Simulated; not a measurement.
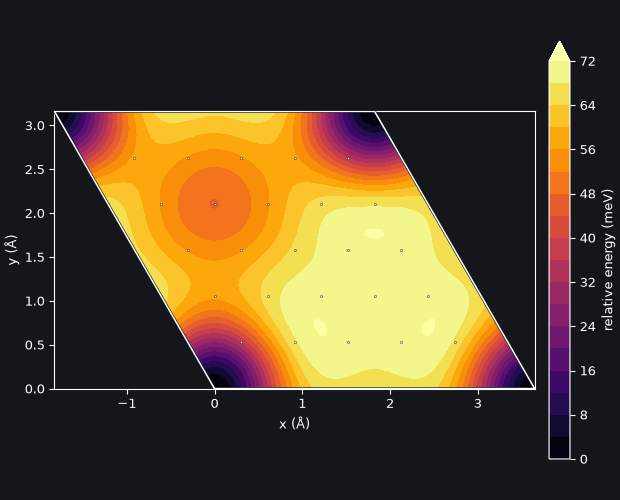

H on a two-dimensional sheet of ZrS₂ of the 1T type (3 atoms of substrate and one adsorbate in a 1 × 1 cell). H is moved over the surface cell at a fixed height above a rigid substrate; the origin of the map has the adsorbate above S2; the height is held at 2.20 Å. Places are given modulo a cell vector. The map is drawn in real space over the plane of the surface. The grid has 6 × 6 points; 10 points were computed and 26 follow by symmetry. Energies are in meV, from the lowest grid point. With one adsorbate in each 1 × 1 cell, its nearest image is 3.6 Å away, so neighbouring adsorbates interact. At a fixed height the lowest place need not be the adsorption site. Level of theory: DFT PBE+D3(BJ), scalar-relativistic, plane waves, PAW. Settings: cutoff 420 eV, k-mesh 9×9×1, gaussian smearing 0.05 eV, spin-polarised.

In the figure: filled contours, dots at the grid points, the outline of one cell of the plane, one colour for all values above the top of the scale. Between grid points the surface is interpolated.

The lowest grid point is at the top site over a surface S atom, (0/6, 0/6) of the cell vectors. A higher local minimum lies near a threefold hollow over a third-layer S atom, (2/6, 4/6) of the cell vectors (48 meV above the lowest at that grid point). The highest grid point, (3/6, 1/6) of the cell vectors [nearest 1 S at 2.73 Å], lies 71 meV above the lowest. On the interpolated surface the easiest way out of the lowest well to the well at a threefold hollow over a third-layer S atom, (2/6, 4/6) of the cell vectors passes a barrier of about 58 meV. At the lowest point the adsorbate has 1 S at 2.20 Å as nearest neighbours, at the highest 1 S at 2.73 Å.

The scan is repeated with another setting: the height is held at 3.00 Å; all else is set up alike.

What will the new map look like?

The minimum (interpolated where it lies between grid points) moves from the top site over a surface S atom, (0/6, 0/6) of the cell vectors to a threefold hollow over a third-layer S atom, (2/6, 4/6) of the cell vectors. The highest place moves from (3/6, 1/6) of the cell vectors [nearest 1 S at 2.73 Å] to the top site over a surface S atom, (0/6, 0/6) of the cell vectors. The span from the lowest to the highest grid point shrinks from 71 to 9 meV. The easiest pass out of the lowest well goes from about 58 to about 2.9 meV on the interpolated surfaces. Higher wells of the new map: a threefold hollow over a second-layer Zr atom, (4/6, 2/6) of the cell vectors, 2.6 meV up (that grid point lay 69 meV up before). In the new map: at the lowest point the adsorbate has 3 S at 3.67 Å as nearest neighbours, at the highest 1 S at 3.00 Å.

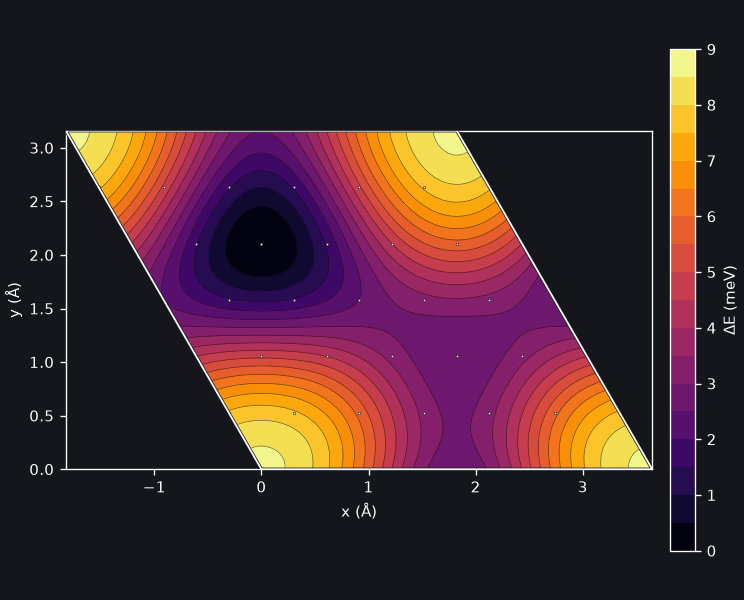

The map after the change, on a colour scale of its own. In the figure: filled contours, dots at the grid points, the outline of one cell of the plane. Between grid points the surface is interpolated.

Of two timed runs behind this (inputs of 4 atoms), the shorter took 5.4 min of wall time and the longer 6.2 min, on one thread of Arm Neoverse V1. Launch command: `dft run input.yaml --threads 1 --pin off --max-ram 3072MiB --backend cpu --events-out ev --progress --plain --runs-dir out`. The hosts were shared, so the times are rough. The program was a development build.
